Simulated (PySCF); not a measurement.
C5H8NO (SMILES [CH2]/C=C\NC(C)=O) (doublet)

Input

```
{"job": {"kind": "epr", "basis": "pcH-1"}, "charge": 0, "multiplicity": 2}
C      2.583143     0.741854    -0.160360
C      2.150138    -0.546991    -0.065709
C      0.832543    -0.981773     0.017241
N     -0.246005    -0.142645     0.019174
C     -1.553236    -0.560370     0.095457
C     -2.537801     0.586205     0.080487
O     -1.858113    -1.730867     0.165825
H      3.631023     0.968005    -0.218645
H      1.914137     1.585359    -0.180426
H      2.895672    -1.329986    -0.051159
H      0.581671    -2.027236     0.087707
H     -0.056346     0.848315    -0.041253
H     -3.547314     0.191069     0.139908
H     -2.433243     1.160914    -0.838230
H     -2.360682     1.246137     0.928073
```

Command:

```sh
OMP_NUM_THREADS=1 python probes_run.py task.json out
```

Geometry: GFN2-xTB.

Computed with PySCF 2.14.0, density-fitted response routines, UKS B3LYP, pcH-1 on C H N O, non-relativistic, mean-field spin-orbit, GIAO.

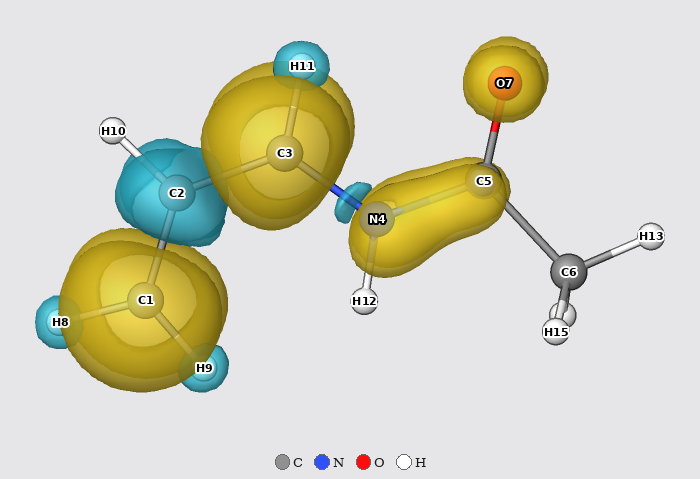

Figure 1. Isosurfaces of the spin density (α minus β) at +0.015 (yellow) and −0.015 e/Å³ (cyan), seen across its widest extent.

Where is the unpaired spin?

Answer. The unpaired spin (1 electron) lies mostly on C1 (about 0.4), C3 (about 0.4) and N4 (about 0.1), in electrons by Hirshfeld's partition.

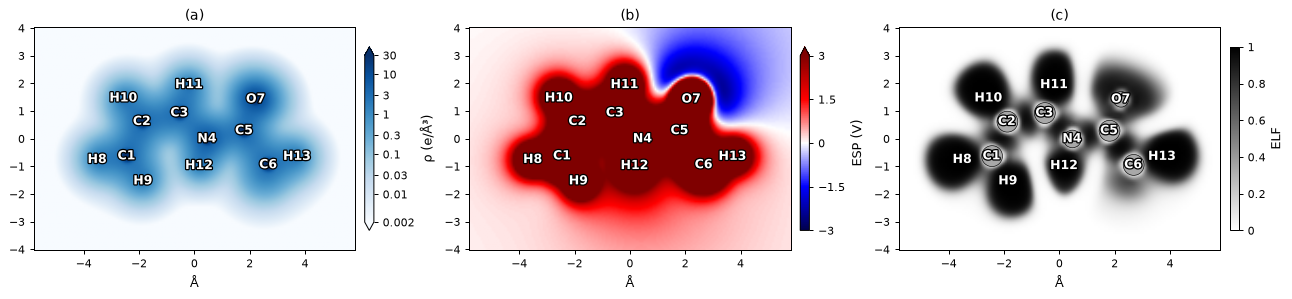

Figure 2. (a) electron density; (b) molecular electrostatic potential; (c) ELF on the plane of atoms C2, C1 and H8. Grey discs cover the atomic cores in the ELF map.

What do the fields say about this system?

Answer. Atoms in the plane: C, N, O and H. C–O (1.21 Å): ρ at the midpoint is about 3.3 e/Å³; the ELF peaks at about 0.85 between the atoms: a multiple bond. C–C (1.36 Å): ρ at the midpoint is about 2.2 e/Å³; the ELF peaks at about 0.95 between the atoms; a covalent bond. C–N (1.37 Å): the density is about 2.3 e/Å³ at the midpoint; the ELF peaks at about 0.95 between the atoms; a covalent bond. N–H (1.01 Å): ρ at the midpoint is about 2.9 e/Å³; the ELF climbs to about 1 towards the hydrogen, as it does in any bond to H (an ordinary covalent bond to hydrogen). C–C (1.51 Å): ρ at the midpoint is about 1.7 e/Å³; the ELF peaks at about 0.95 between the atoms (a shared electron pair). The ELF also peaks beside O7, away from the bonds: non-bonding electrons, paired or unpaired. In this plane, outside the dense part of the molecule, the potential is most negative (−2.3 V) near O7.

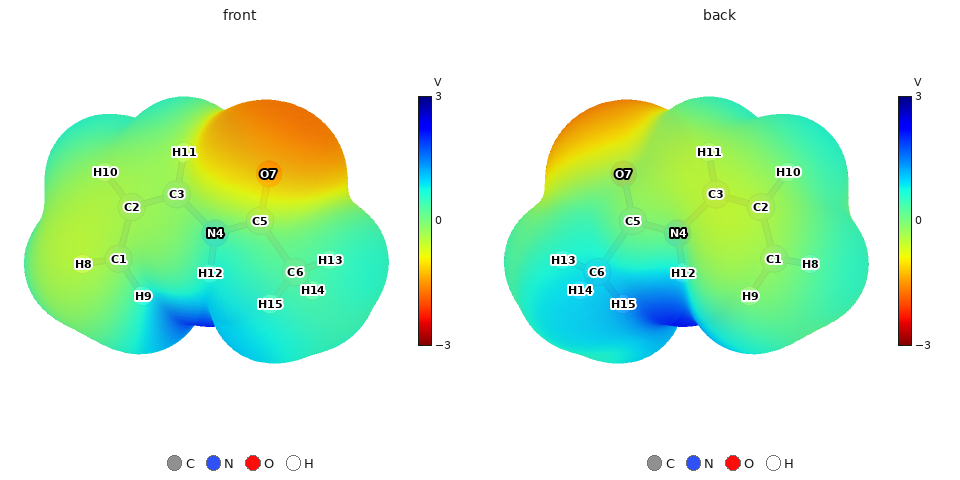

Figure 3. The molecular electrostatic potential painted on the density surface at 0.001 e/bohr³, seen from the front and from behind; red is negative and blue positive.

Which sites attract a positive test charge, and which a negative one?

Answer. A positive charge is drawn to the negative regions and a negative charge to the positive ones. The most negative region (about −1.7 V) lies over O7, the most positive (about +2.1 V) over H12. O7 is a likely acceptor of a hydrogen bond.

The PySCF run behind this (15 atoms in its input) took 76 s on one thread of Arm Neoverse N1, with a peak memory of 0.91 GiB. The host was shared, so the time is rough.
